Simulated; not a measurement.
# How settings change the result for C(111) slab, H on the bottom face (117 atoms), part 3 of 3

Aim: see how far forces and energy of C(111) slab, H on the bottom face (117 atoms) move when the settings change, and what each change costs. A setting counts as converged where the r.m.s. difference of forces stays under 1 % of the r.m.s. force.

Kohn-Sham DFT, PBE+D3(BJ), PAW (set soft_2), plane waves.

The cell: 108 C and 9 H. Beside vacuum, support functions can miss their usual error bounds without a warning. The main run has no spin polarisation.

So far. Step 6 (Own harder PAW set (820 eV)): Forces differ from the reference by 1.3 meV/Å r.m.s., 0.10 % of their size. It took 63 s and 31 cycles; the reference's time can't be set against it, since the two runs asked for unlike analyses. Step 7 (Functional revPBE+D3(BJ)): Forces differ from the reference by 25 meV/Å r.m.s., 2.0 % of their size.

### Step 8. Cutoff 300 eV

The basis is cut, and this run measures the price in accuracy. It goes from 420 to 300 eV.

This step: Kohn-Sham DFT, PBE+D3(BJ), PAW (set soft_2), plane waves.

input.yaml

```yaml
crystal:
  lattice:
    - [7.56675, 0.0, 0.0]
    - [-3.78337, 6.553, 0.0]
    - [0.0, 0.0, 23.90189]
  atoms:
    [... the 117 atom lines of step 2 ...]
kpoints:
  mp_grid: { grid: [2, 2, 1] }
hamiltonian:
  xc: pbe
  dispersion: d3bj
scf:
  occupations: { method: gaussian, width: 0.025 }
output:
  forces: true
  populations: intrinsic
  dos:
    method: { smearing: { sigma: 0.08 } }
    de: 0.1
    projected:
      site_lists:
        C: [C]
        H: [H]
        hydrogen: [108, 109, 110, 111, 112, 113, 114, 115, 116]
  eigenvalues: true
basis:
  ecutwfc: "300 eV"
```

Launch:

```console
> dft run input.yaml --threads 8 --pin off --max-ram 15872MiB --backend cpu --events-out ev --progress --plain --runs-dir out
```

Numbers of over 12 decimals in the logs are rounded to 6 here.

Log:

```text
Warning: basis.ecutwfc = 300 eV is below the records' recommended 420 eV, and the density's cutoff is lower with it unless basis.ecutrho_ratio is high enough to keep the records' density cutoff: compare with a run at a higher cutoff
[...]
Crystal: 117 atoms, lattice volume = 1185.173 Å³
Basis set: ecut = 300 eV, 14011 PW (Γ), exchange–correlation on 90×90×288 points (8 copies of the dense FFT grid, shifted against one another)
Bands: 338, of which v1, the nominal top of the filled ones, is band 221 counted from 1 (220 counted from 0)
Symmetry: 1 space group operations
[...]
k-points: 4
[...]
SCF iter   1: F=—  HF=-27217.125094 eV  |F-HF|=—  |Δ(HF+E_count)|=         —  Δρ=2.01e-2  dr2=2.79e1  ethr=1.77e-3  ⟨swp⟩=7.8  Hψ=7530  notcnv=0  defer=353
[...]
SCF iter  26: F=-27215.545097 eV  HF=-27215.545096 eV  |F-HF|=1.19e-7  |Δ(HF+E_count)|=   2.21e-7  Δρ=1.48e-6  dr2=4.73e-8  ethr=2.27e-11  ⟨swp⟩=25.0  Hψ=12407  notcnv=0
SCF 1 converged in 26 iterations: F = -27215.545097 eV  dr2 = 4.73e-8
[...]
SCF converged after 26 iterations
Free energy (F): -27215.545097 eV
[...]
Internal energy: -27215.519129 eV  (E = F + TS)
E sigma→0 (E₀):  -27215.532113 eV
Entropy (-TS):   -0.025968 eV (-0.222 meV/atom)
Fermi energy:    5.611130 eV
[...]
--- Forces (eV/Å), atoms counted from 1 ---
  atom   1  C     -0.77896347    -1.65701724    -0.34618101
  atom   2  C      0.95178791     0.95009813     0.76783374
  atom   3  C     -0.58736541     0.03357626     0.16322381
  atom   4  C      0.23204806     0.66027610     0.23980518
  atom   5  C      0.46969606    -0.23715654     0.01901008
  atom   6  C     -0.73030614    -0.86381815    -0.63880292
  atom   7  C     -1.01680811     0.39452557    -0.88324204
  atom   8  C      1.05202146     0.01297807    -1.17335782
  atom   9  C     -0.17709751    -1.15652216    -0.43854743
  atom  10  C      0.59608191    -0.20908385     0.04047468
  atom  11  C      0.03094375     0.92734351    -3.82010409
  atom  12  C     -1.21995527    -0.14180805     4.16076505
  atom  13  C      1.00282476     0.50333588    -0.57898091
  atom  14  C     -0.03880796     0.47765163     1.80881860
[...]
atom 116  H      0.04174417     0.22705785    -0.77083218
  atom 117  H     -0.21018828     0.11522142     0.60109696
  max |Σ_I F_I| component: 1.13e-4 eV/Å
--- Band table (eV) ---
[...]
--- intrinsic populations: 117 sites ---
  site symbol       q [e]
     0      C      3.9796
     1      C      4.1576
     2      C      3.9999
[...]
116      H      0.8662
  spilling = -0.000000 (of n_electrons = 441.000000)
```

The job ended after 15 s (8 threads of AMD EPYC 9R45, shared host; peak memory 4.8 GiB; 1.9 min of CPU time).

The program notes that the cutoff lies under the one recommended for these potentials.

Forces differ from the reference by 51 meV/Å r.m.s., 4.0 % of their size, over a tolerance of 1 %; the energy by +100 meV/atom. The setting is coarser than the default on purpose.

### Step 9. Other settings

Changed here: kpoints.mp_grid.shift = [0.5, 0.5, 0.0], scf.occupations.method = "cold" and scf.occupations.width = 0.05.

input.yaml, the sections that differ from step 8:

```yaml
kpoints:
  mp_grid: { grid: [2, 2, 1], shift: [0.5, 0.5, 0.0] }
scf:
  occupations: { method: cold, width: 0.05 }
output:
  forces: true
  populations: true
  dos:
    method: { smearing: { sigma: 0.1 } }
    de: 0.1
    projected:
      site_lists:
        C: [C]
        H: [H]
        hydrogen: [108, 109, 110, 111, 112, 113, 114, 115, 116]
  eigenvalues: true
# crystal, hamiltonian: as in step 8
# basis: removed
```

Log:

```text
[...]
Crystal: 117 atoms, lattice volume = 1185.173 Å³
Basis set: ecut = 420 eV, 23131 PW (Γ), exchange–correlation on 108×108×320 points (8 copies of the dense FFT grid, shifted against one another)
Bands: 338, of which v1, the nominal top of the filled ones, is band 221 counted from 1 (220 counted from 0)
Symmetry: 1 space group operations
[...]
k-points: 2 of 4 (time reversal used)
[...]
SCF iter   1: F=—  HF=-27229.190440 eV  |F-HF|=—  |Δ(HF+E_count)|=         —  Δρ=1.84e-2  dr2=2.83e1  ethr=1.77e-3  ⟨swp⟩=9.0  Hψ=3675  notcnv=0  defer=196
[...]
SCF iter  49: F=—  HF=-27227.636126 eV  |F-HF|=—  |Δ(HF+E_count)|=   2.98e-9  S|Δr|=    0.00e0  Δρ=4.14e-6  dr2=3.81e-7  ethr=8.19e-11  ⟨swp⟩=1.0  Hψ=456  notcnv=0  defer=220
SCF iter  50: F=-27227.636126 eV  HF=-27227.636126 eV  |F-HF|=4.45e-9  |Δ(HF+E_count)|=   7.68e-9  S|Δr|=    0.00e0  Δρ=1.56e-6  dr2=2.69e-8  ethr=2.27e-11  ⟨swp⟩=25.5  Hψ=6158  notcnv=0
SCF 1 converged in 50 iterations: F = -27227.636126 eV  dr2 = 2.69e-8
[...]
SCF converged after 50 iterations
[...]
Free energy (F): -27227.636126 eV
[...]
Internal energy: -27227.639002 eV  (E = F + TS)
E sigma→0 (E₀):  -27227.637084 eV
Entropy (-TS):   0.002876 eV (0.025 meV/atom)
Fermi energy:    5.631227 eV
Step filling:    the computed levels leave a gap of 0.0255 eV = 0.5 smearing widths at the electron count; against every level under it full and every level over it empty, smearing changes F+E_penalty+E_count by +5.440 meV and its σ→0 estimate by +4.482 meV
[...]
Σ components = -27227.636126   (vs F -27227.636126, Δ=0.00e0)
--- Forces (eV/Å), atoms counted from 1 ---
  atom   1  C     -0.70999648    -1.57356429    -0.37042864
  atom   2  C      0.90621261     0.91419375     0.65558929
  atom   3  C     -0.54174076     0.01872948     0.15670391
  atom   4  C      0.24365229     0.59581518     0.22004482
[...]
atom 117  H     -0.21323125     0.11445475     0.73623435
  max |Σ_I F_I| component: 4.67e-4 eV/Å
--- Band table (eV) ---
[...]
--- Löwdin populations: 117 sites ---
  site symbol       q [e]
     0      C      3.9621
     1      C      4.1289
     2      C      3.9859
[...]
116      H      0.8584
  spilling = 0.004706 (of n_electrons = 441.000000)
```

Run time: 28 s. Hardware: 8 threads; peak memory 3.9 GiB.

Forces differ from the reference by 37 meV/Å r.m.s., 2.9 % of their size, over a tolerance of 1 %; the energy by -3.1 meV/atom.

### Step 10. What each setting buys

Each row is set against the plane-wave reference (Kohn-Sham DFT, PBE+D3(BJ), PAW (set soft_2), plane waves; r.m.s. force component 1.27 eV/Å). Energies are set beside the reference only for runs with its functional, potentials and electron count. Times are for 8 threads of AMD EPYC 9R45, shared host. The reference's time includes the DOS, ELF and grids, which some other runs skip.

```tsv
run	Δ force, r.m.s. (meV/Å)	share of r.m.s. force (%)	Δ energy (meV/atom)	cycles	time	host memory (GiB)
reference	-	-	-	28	26 s	7.3
isolated slab (cell lengthened by the program)	14.5	1.14	1.59	51	72 s	14
support functions high	1.91	0.150	-3.93	42	4.4 min	5.7
support functions medium	1.98	0.156	-3.93	31	72 s	3.0
own harder PAW set (820 eV)	1.3	0.102	-	31	63 s	13
functional revPBE+D3(BJ)	25.1	1.98	-	28	23 s	7.3
cutoff 300 eV	51.1	4.02	100	26	15 s	4.8
kpoints.mp_grid.shift = [0.5, 0.5, 0.0], scf.occupations.method = "cold" and scf.occupations.width = 0.05	37.1	2.92	-3.07	50	28 s	3.9
```

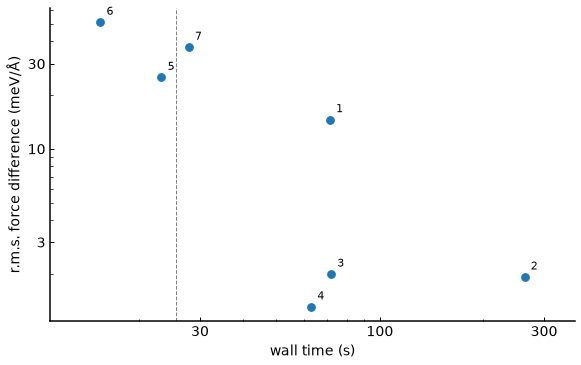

Force difference from the reference against wall time; the dashed line marks the reference's time. Points: 1 isolated slab (cell lengthened by the program); 2 support functions high; 3 support functions medium; 4 own harder PAW set (820 eV); 5 functional revPBE+D3(BJ); 6 cutoff 300 eV; 7 kpoints.mp_grid.shift = [0.5, 0.5, 0.0], scf.occupations.method = "cold" and scf.occupations.width = 0.05.

### Step 11. The reference in detail

With the settings judged, the reference run is read for its physics.

Neighbours are counted within 1.85 Å (C-C), 1.34 Å (C-H).

Length of the force by element and coordination:

```tsv
element	coordination	atoms	mean length of the force (eV/Å)	spread	least	most
C	all	108	1.95	1.18	0.380	5.13
C	3	9	3.85	0.165	3.66	4.16
C	4	99	1.78	1.08	0.380	5.13
H	all	9	0.606	0.313	0.101	1.11
```

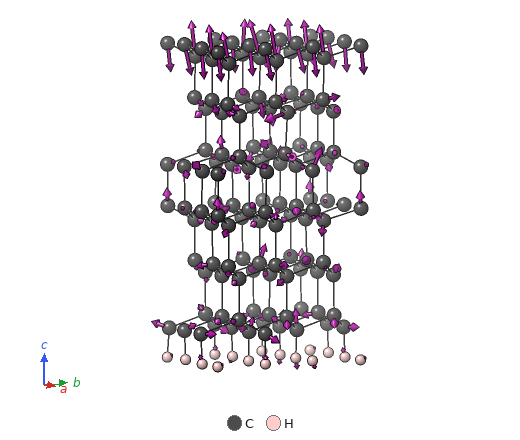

Forces as arrows; the longest in the cell is 5.13 eV/Å. Bonds to atoms that aren't drawn are left out. Some periodic images of atoms are drawn too.

Löwdin charges by element and coordination (they lack the spilled electrons, 0.018 e an atom on average):

```tsv
element	coordination	atoms	mean charge (e)	spread	least	most
C	all	108	0.006	0.0439	-0.144	0.071
C	3	9	0.004	0.0161	-0.0155	0.035
C	4	99	0.0061	0.0456	-0.144	0.071
H	all	9	0.158	0.0087	0.142	0.171
```

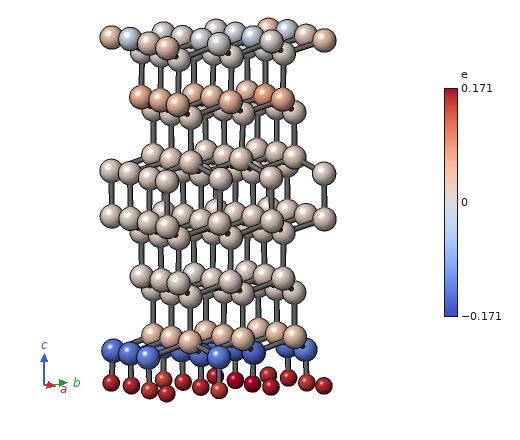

Atoms coloured by Löwdin charge. Bonds to atoms that aren't drawn are left out. Some periodic images of atoms are drawn too.

By region:

```tsv
region	atoms	mean length of the force (eV/Å)
slab	108	1.95
hydrogen	9	0.606
```

Density of states as counts of states in windows of 1 eV (from the Fermi level), total and the larger projections:

```tsv
from (eV)	to (eV)	total	C p	C s
-14	-13	18.0	11.5	6.1
-13	-12	25.4	16.6	8.4
-12	-11	18.7	12.5	5.8
-11	-10	16.0	11.4	4.1
-10	-9	25.7	20.4	4.7
-9	-8	36.8	32.0	4.0
-8	-7	28.9	25.4	2.7
-7	-6	46.5	42.1	2.8
-6	-5	37.2	34.6	1.7
-5	-4	35.3	33.0	1.4
-4	-3	26.2	25.0	0.8
-3	-2	11.2	10.7	0.2
-2	-1	4.4	4.4	0.0
-1	0	8.1	7.0	1.1
0	1	10.5	9.2	1.1
1	2	0.3	0.1	0.0
2	3	3.2	0.5	0.2
3	4	9.6	3.6	2.8
4	5	22.5	10.2	5.2
```

The curve was stored every 0.10 eV, coarse against its broadening of 0.08 eV, so these counts are rough.

Between -23 and -14 eV lie 101 more states.

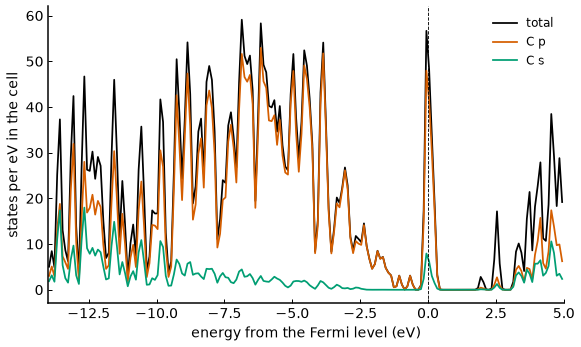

Total and projected density of states, with the broadening of the input.

The levels nearest the highest filled one (over half full), pooled over k-points and spins:

```tsv
level less the highest filled one (eV)	occupation
-0.0267	1.92
-0.0195	1.81
-0.0181	1.78
-0.0173	1.77
-0.005	1.38
0	1.17
0.009	0.769
0.0135	0.585
0.0172	0.448
0.0232	0.273
0.0274	0.182
0.0711	0
```

Planar average of the electrostatic potential energy along the normal, with the Fermi level as zero, after a running mean with a triangular window 4 Å wide at its base:

```tsv
height (Å)	potential energy (eV)
0.0	4.01
0.9	3.73
1.9	3.41
2.8	3.12
3.7	2.77
4.8	1.59
5.7	-1.98
6.7	-8.31
7.6	-11.76
8.5	-12.22
9.6	-12.27
10.5	-12.30
11.4	-12.38
12.4	-12.44
13.3	-12.39
14.2	-12.32
15.2	-12.22
16.1	-11.98
17.0	-11.22
18.1	-6.99
19.0	-0.58
20.0	4.45
20.9	4.90
21.8	4.67
22.9	4.34
23.8	4.06
```

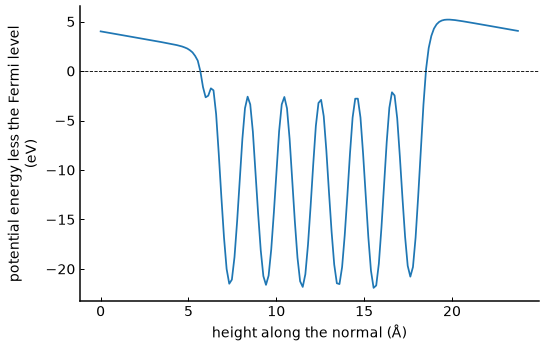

Planar average of the electrostatic potential energy; the dashed line is the Fermi level.

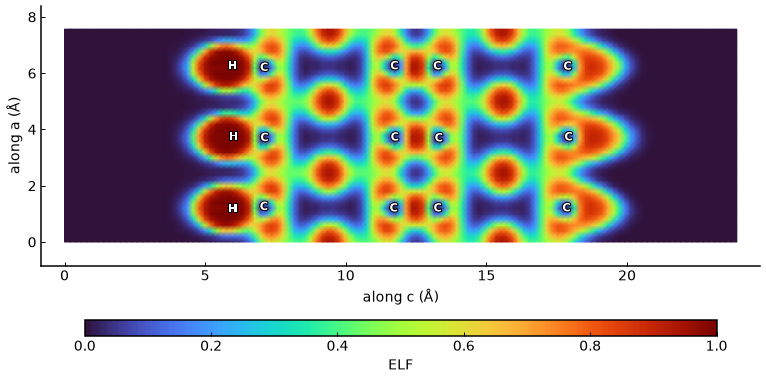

ELF in the ca plane at fractional y = 0.001, with atoms of C and H within 0.2 Å of it. It is the smooth field of the valence electrons, not physical close to the nuclei. The map starts off the cell's origin, so that atoms lie inside it.

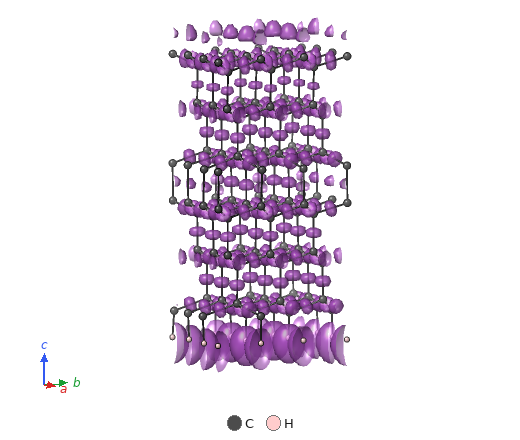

Surface of ELF = 0.85. Bonds to atoms that aren't drawn are left out.

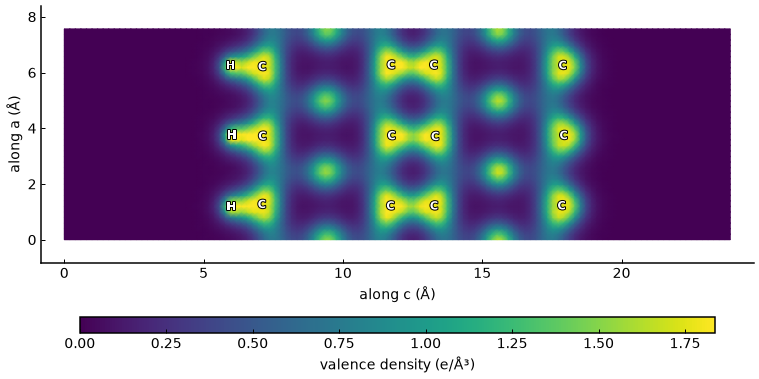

Valence density in the ca plane at fractional y = 0.001, with atoms of C and H within 0.2 Å of it. It is the smooth field of the valence electrons, not physical close to the nuclei. The map starts off the cell's origin, so that atoms lie inside it.

Mean Löwdin charges: C +0.01, H +0.16 e (they miss 0.47 % of the electrons, so they add up to more than the cell's charge). Charges this small depend on the projection, at times even in sign. Within 0.4 eV of the Fermi level the largest share is C p (88 % of the projected weight). The potential slopes across the vacuum by 0.31 eV/Å: the slab bears a dipole, and with periodic images along the normal there is no flat vacuum level to read.

### Step 12. Structure statistics

These statistics describe the geometry on which the runs were made.

Normalised to the volume that the atoms fill. Pair distribution functions g(r), in bins of 0.2 Å:

```tsv
r (Å)	total	C-C	C-H	H-H
1.00	0.17	0.00	1.23	0.00
1.20	0.13	0.00	0.90	0.00
1.40	0.20	0.24	0.00	0.00
1.60	3.30	3.87	0.00	0.00
1.80	0.00	0.00	0.00	0.00
2.00	0.00	0.00	0.00	0.00
2.20	0.23	0.00	1.62	0.00
2.40	0.88	0.98	0.00	6.65
2.60	3.06	3.43	0.08	22.10
2.80	0.34	0.08	1.94	0.00
3.00	2.54	2.98	0.00	0.00
3.20	0.03	0.00	0.21	0.00
3.40	0.16	0.02	1.03	0.00
3.60	0.85	0.98	0.09	0.00
3.80	1.04	1.21	0.04	0.00
4.00	0.54	0.57	0.45	0.00
4.20	0.19	0.02	1.17	0.74
4.40	2.38	2.66	0.47	8.88
4.60	1.36	1.49	0.63	0.00
4.80	0.03	0.01	0.11	0.00
5.00	0.97	0.98	0.64	7.23
5.20	1.31	1.42	0.75	0.00
5.40	0.42	0.35	0.90	0.00
5.60	1.24	1.42	0.22	0.00
5.80	0.61	0.71	0.08	0.00
6.00	0.09	0.03	0.52	0.00
6.20	0.44	0.41	0.66	0.00
6.40	1.05	1.12	0.67	0.00
```

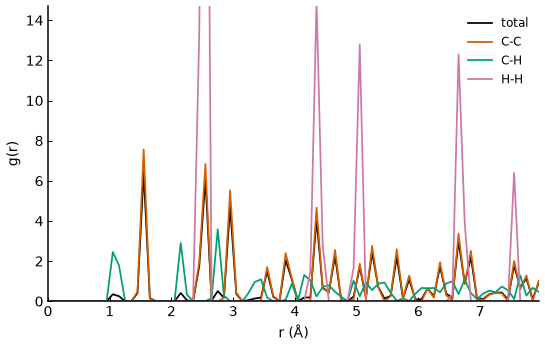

Pair distribution functions, with peaks cut at 14.

Bonds by pair of elements; cutoffs follow the first minimum of g(r), held within bounds set by covalent radii, and pairs that aren't listed don't count as bonded:

```tsv
pair A-B	cutoff (Å)	bonds	mean length (Å)	spread (Å)	shortest (Å)	B about A	A about B
C-C	1.85	207	1.54	0.027	1.46	3.83	3.83
C-H	1.34	9	1.10	0.022	1.07	0.083	1
```

How many atoms have how many bonded neighbours:

```tsv
element	mean	1	3	4
C	3.92	0	9	99
H	1	9	0	0
```

With the cutoffs above, 92 % of C atoms have 4 and all H atoms have 1 bonded neighbour.

A closer look about C95, which has 3 bonded neighbours where the commonest count for C is 4: 13 atoms, nearest first, numbered in the order of the input, with positions taken from that point.

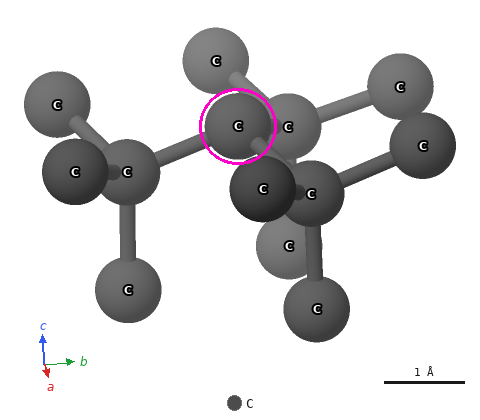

The atoms of the table, within 2.6 Å (arrows a, b, c point along x, y, z); some may hide others; the central atom is ringed.

```tsv
atom	x	y	z	distance (Å)	bonds	Löwdin charge (e)	Fx	Fy	Fz (eV/Å)
C95	0.00	0.00	0.00	0.00	3	0.01	0.43	0.35	-3.72
C96	0.02	-1.42	-0.50	1.51	4	0.00	-0.07	-0.84	4.70
C72	-1.26	0.76	-0.48	1.55	4	0.01	0.40	-0.72	4.19
C12	1.30	0.76	-0.51	1.59	4	0.00	-1.13	-0.12	4.17
C83	-1.27	-2.14	0.01	2.49	3	0.00	0.55	0.26	-3.72
C69	-1.23	0.71	-2.06	2.51	4	0.06	-0.31	1.96	0.34
C23	2.51	0.03	0.02	2.51	3	-0.01	0.79	-0.78	-3.94
C59	-2.52	0.00	0.01	2.52	3	-0.01	0.48	0.93	-3.71
C71	-1.24	2.19	-0.05	2.52	3	0.04	-0.62	0.55	-3.56
C93	0.02	-1.46	-2.06	2.52	4	0.05	0.11	0.99	0.20
C11	1.28	2.19	0.02	2.54	3	-0.02	0.05	0.88	-3.82
C9	1.28	0.78	-2.05	2.54	4	0.04	-0.17	-1.08	-0.42
C107	1.30	-2.20	0.00	2.56	3	0.00	-0.65	1.04	-3.98
```

The column of bonds counts only the pairs C-C within 1.85 Å, C-H within 1.34 Å; other neighbours, such as metal atoms beside each other in a compound, aren't counted, and periodic images can show an atom twice.

### Step 13. Outcome

```yaml
free_energy_per_atom: -232.7118 eV/atom
r_m_s_force_component: 1.271 eV/Å
wall_time_of_the_8_dft_runs: 9.4 min
```

In words: Tightening the reference moves its forces by 1.1 % with cutting off the images along the normal, so it isn't converged in the treatment of images. No finished run tests a higher cutoff or a denser k-mesh on its own, so convergence there is open, and in a cell without a clear gap sampling can be the largest error. Of the other numerical variants, support functions high (0.15 %) and support functions medium (0.16 %) stay within 1 % of the reference; kpoints.mp_grid.shift = [0.5, 0.5, 0.0], scf.occupations.method = "cold" and scf.occupations.width = 0.05 (2.9 %) and cutoff 300 eV (4.0 %) lie over 1 %. Among the changes of functional, dispersion, potentials or spin set against this reference, functional revPBE+D3(BJ) moves the forces most, by 25 meV/Å r.m.s. (2.0 %). At 117 atoms the fastest of the runs at a preset level, support functions medium, takes roughly 2.8 times the time of plane waves (whose run also made extra analyses, so the like-for-like ratio is larger), in 31 SCF cycles against 28. Differences between support functions and plane waves include what basis error the plane-wave run still has.

In the run with isolated slab (cell lengthened by the program): the potential stands 5.56 eV above the Fermi level over the upper face and 1.80 eV under the lower one: the slab bears a dipole, and each value reads the work function of its face. In the reference run: 12 levels are partly filled, by over 2 % (on the run's k-points): no clear gap opens at this level. Levels of broken or missing bonds inside a gap of the host would look the same. With the cutoffs above, 92 % of C atoms have 4 and all H atoms have 1 bonded neighbour.

What to keep in mind: The geometry was built by rule, was displaced at random and isn't relaxed at this level: its force components are 1.3 eV/Å r.m.s. The slab bears a dipole and has periodic images along its normal, so a spurious field crosses the vacuum.

[Logs are printed without paths, hosts, clocks, repeated set-up lines and the standing remarks that a program may print on its own settings, such as how far it seeks lower states.]

[Hosts, paths, dates, database ids (printed as entryN), source tags and the programs' standing remarks are cut or masked in the printed files.]
